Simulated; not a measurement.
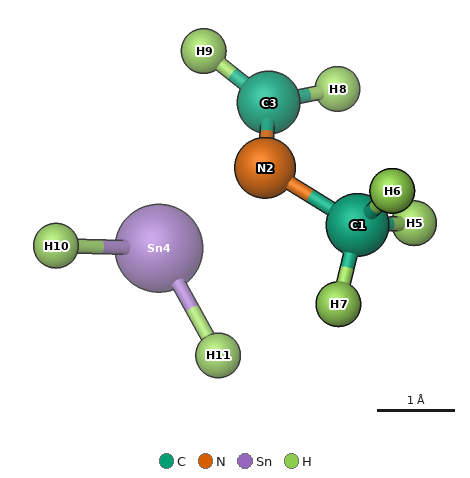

Fig. 1: The input geometry of run 1 (ball-and-stick view, seen at a tilt; atoms are numbered from 1 in the order of the input). Sticks mark near contacts.

**Two runs on C₂H₇NSn**

System: C₂H₇NSn.
Method of run 1: RKS wB97M-V/def2-SVP.

The geometry comes from this level: PBE0-D4/def2-TZVP. Text and figures count atoms from 1; the logs count them from 0 in places.

Input file, run 1:
```yaml
crystal:
  periodic: [false, false, false]
  atoms:
    - {symbol: C, position_ang: [-0.941118, 1.081812, 0.015095]}
    - {symbol: N, position_ang: [0.310506, 0.501563, 0.444080]}
    - {symbol: C, position_ang: [0.254191, -0.538274, 1.189004]}
    - {symbol: Sn, position_ang: [1.034511, -1.629538, -1.076717]}
    - {symbol: H, position_ang: [-1.798415, 0.403994, 0.121509]}
    - {symbol: H, position_ang: [-1.117517, 1.970182, 0.630468]}
    - {symbol: H, position_ang: [-0.862304, 1.410751, -1.019464]}
    - {symbol: H, position_ang: [-0.687435, -1.007168, 1.500256]}
    - {symbol: H, position_ang: [1.172839, -0.913860, 1.639166]}
    - {symbol: H, position_ang: [2.545584, -0.744495, -1.231296]}
    - {symbol: H, position_ang: [0.154459, -0.591769, -2.191503]}
basis:
  gaussian: {orbitals: def2-SVP}
hamiltonian: {xc: {name: wB97M-V}}
output: {orbitals: {seedname: orbitals}}
```

Hardware: 4 threads of Oxide Virtual Turin-like, 27 GiB of memory available, shared host.

Output (run 1):
```
Functional definition: wB97M-V
  parameter omega = 0.3/bohr
  parameter cx = 0.15
  parameter cx01 = 1.007
  parameter cx10 = 0.259
  parameter css00 = 0.443
  parameter css04 = -1.437
  parameter css10 = -4.535
  parameter css20 = -3.390
  parameter css43 = 4.278
  parameter cos00 = 1.000
  parameter cos10 = 1.358
  parameter cos20 = 2.924
  parameter cos21 = -8.812
  parameter cos60 = -1.390
  parameter cos61 = 9.142
  parameter b = 6.0
  parameter c = 0.01
  gx(w, u) = 1 - cx + cx01*u + cx10*w
  gss(w, u) = css00 + css04*u^4 + css10*w + css20*w^2 + css43*w^4*u^3
  gos(w, u) = cos00 + cos10*w + (cos20 + cos21*u)*w^2 + (cos60 + cos61*u)*w^6
  exchange = spin_sum(e_x_unif_sr(omega)*gx(b97_w, b97_u_x)) + cx*exact_x_sr(omega) + exact_x_lr(omega)
  correlation = spin_sum(e_c_pw_mod_same_spin*gss(b97_w, b97_u_same))
      + integral(e_c_pw_mod_opposite_spin*gos(b97_w_opposite, b97_u_opposite)) + vv10(b, c)
1234 factors; their error is unknown
313 factors; integrals over basis functions are off by at most 7.9e-6 eV
mean field evaluation 1: about -9498.3690 eV, gradient 3.2e1 eV
mean field evaluation 2: about -9498.5747 eV, gradient 3.4e1 eV
mean field evaluation 4: about -9501.2602 eV, gradient 2.0e0 eV
mean field evaluation 8: about -9501.2843 eV, gradient 7.8e-2 eV
mean field evaluation 16: about -9501.2994 eV, gradient 1.6e-4 eV
mean field -9501.29940051 eV, -349.1663127566 hartree, gradient 3.3e-5 eV, S^2 0.000000; 0 other end points of the search recorded, 0 dependent functions left out
reference -9501.29944652 eV, -349.1663144477 hartree; 24, 24 occupied and 79, 79 virtual orbitals, 1234 factors
Total energy: -9501.29944652 eV, -349.1663144477 hartree
```

Run 2 used a changed input.

The two runs side by side:

```csv
quantity,run 1,run 2
outcome,converged,converged
total energy (hartree),−349.166314,−349.345527
HOMO (eV),−7.89,−8.02
LUMO (eV),0.21,−0.02
basis functions,103,463
wall time (shared host),2.1 s,10 s
```

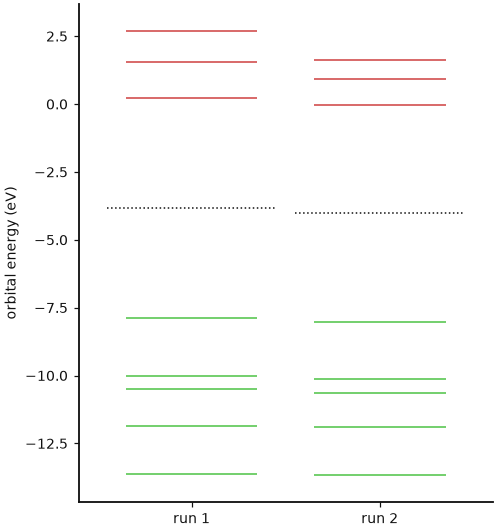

Fig. 2: The five highest filled and three lowest empty orbital energies of the two runs; the dotted lines part filled from empty levels. The HOMO–LUMO gap is 8.11 eV in run 1 and 8.00 eV in run 2.

Which change of the input explains these differences?

The change (lines with − go, lines with + come):
```diff
-  gaussian: {orbitals: def2-SVP}
+  gaussian: {orbitals: "def2-QZVPP.json"}
```

The total energy of run 2 is 112.5 kcal/mol lower, which measures the change of settings and not a stability. The HOMO goes from −7.89 to −8.02 eV. The LUMO goes from 0.21 to −0.02 eV. The basis functions go from 103 to 463. On the same kind of shared host run 2 took about 4.8 times as long.

Output (run 2):
```
Functional definition: wB97M-V
  parameter omega = 0.3/bohr
  parameter cx = 0.15
  parameter cx01 = 1.007
  parameter cx10 = 0.259
  parameter css00 = 0.443
  parameter css04 = -1.437
  parameter css10 = -4.535
  parameter css20 = -3.390
  parameter css43 = 4.278
  parameter cos00 = 1.000
  parameter cos10 = 1.358
  parameter cos20 = 2.924
  parameter cos21 = -8.812
  parameter cos60 = -1.390
  parameter cos61 = 9.142
  parameter b = 6.0
  parameter c = 0.01
  gx(w, u) = 1 - cx + cx01*u + cx10*w
  gss(w, u) = css00 + css04*u^4 + css10*w + css20*w^2 + css43*w^4*u^3
  gos(w, u) = cos00 + cos10*w + (cos20 + cos21*u)*w^2 + (cos60 + cos61*u)*w^6
  exchange = spin_sum(e_x_unif_sr(omega)*gx(b97_w, b97_u_x)) + cx*exact_x_sr(omega) + exact_x_lr(omega)
  correlation = spin_sum(e_c_pw_mod_same_spin*gss(b97_w, b97_u_same))
      + integral(e_c_pw_mod_opposite_spin*gos(b97_w_opposite, b97_u_opposite)) + vv10(b, c)
1407 factors; their error is unknown
386 factors; integrals over basis functions are off by at most 1.4e-5 eV
mean field evaluation 1: about -9499.3846 eV, gradient 5.2e1 eV
mean field evaluation 2: about -9496.9637 eV, gradient 6.4e1 eV
mean field evaluation 4: about -9506.0696 eV, gradient 4.3e0 eV
mean field evaluation 8: about -9506.1403 eV, gradient 2.8e-1 eV
mean field evaluation 16: about -9506.1760 eV, gradient 6.5e-4 eV
mean field -9506.17600843 eV, -349.3455247923 hartree, gradient 5.2e-5 eV, S^2 0.000000; 0 other end points of the search recorded, 0 dependent functions left out
reference -9506.17607800 eV, -349.3455273489 hartree; 24, 24 occupied and 439, 439 virtual orbitals, 1407 factors
Total energy: -9506.17607800 eV, -349.3455273489 hartree
```
